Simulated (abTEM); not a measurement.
# High-resolution microscope picture of PdTe₂ along [210]

PdTe₂ in the trigonal space group P3̄m1, a = 4.097 Å and c = 5.225 Å. Simulated picture (abTEM, multislice) for a parallel beam of 200 keV electrons through 14 Å of crystal, with a spherical aberration of −15 µm and a 35 mrad aperture. Underfocus counts as positive. On the right, the intensity at the marked columns in five pictures at separate settings of the focus.

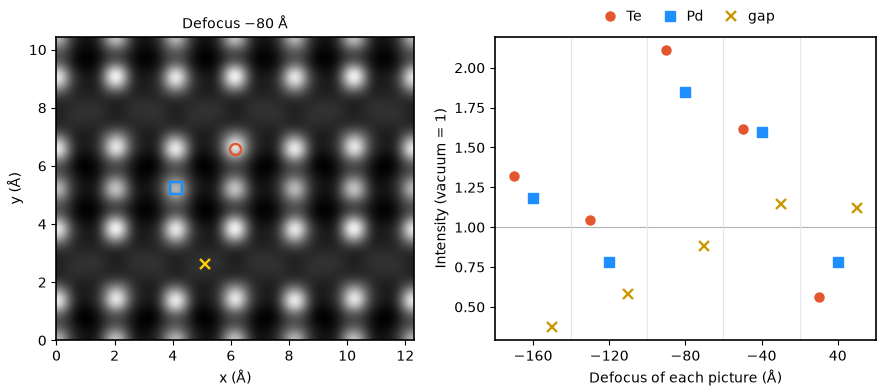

The Te column is dark at a defocus of 40 Å (0.56 of the vacuum level) and bright at −80 Å (2.11). Whether atoms look dark or bright is a matter of focus, which is why such pictures are read beside a simulation. In the picture shown, the darkest of these places is the gap between the columns (0.88) and the brightest the Te column (2.11).

The run (abTEM, HRTEM image, Te2Pd) took 7.4 s on 1 thread of Intel Xeon at 2.80GHz (Skylake/Cascade Lake), shared host.
